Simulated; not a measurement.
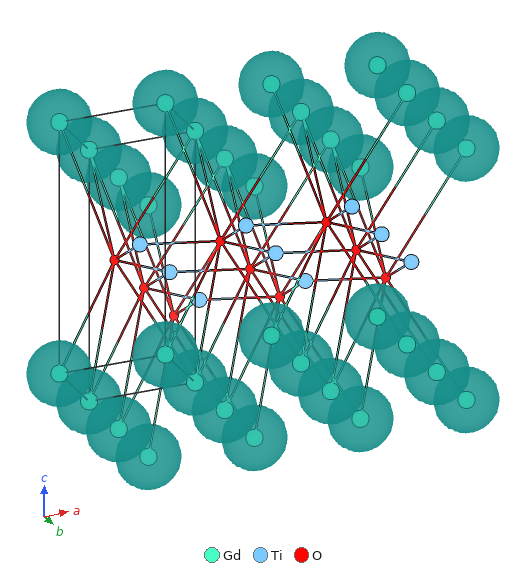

GdTiO. Isosurfaces of the spin density at +0.6 (teal) and −0.6 e/Å³ (pink), seen at an oblique angle. Sticks mark near contacts.

Space group P-6m2; a structure generated by program, which may or may not match a known phase; spin-polarised.

All numbers below come from DFT PBE, scalar-relativistic, plane waves, PAW.

In a PAW calculation such maps are meaningful between the atoms, not at the nuclei.

```yaml
crystal:
  lattice:
    - [3.35472, 0.00000, 0.00000]
    - [-1.67736, 2.90527, 0.00000]
    - [0.00000, 0.00000, 6.03456]
  atoms:
    - { symbol: Gd, position: [0.00000, 0.00000, 0.00000] }
    - { symbol: Ti, position: [0.66667, 0.33333, 0.50000] }
    - { symbol: O, position: [0.33333, 0.66667, 0.50000] }
```

### Which atoms carry the moments, and with what signs?

The largest spin moments sit on Gd: +7.3 μB in one cell of 3 atoms: parallel main moments, as the calculation's own cell holds one site of this kind. The cell of the calculation (3 atoms) carries 7.6 μB of net spin moment. Only one sign reaches the isovalue.

Cost: the PBE cell relaxation behind this (3 atoms in its input) took 19 min of wall time on one thread of Intel Xeon at 2.5 GHz (Skylake/Cascade Lake), with a peak memory of 0.84 GiB. The host was shared, and the program was a development build.
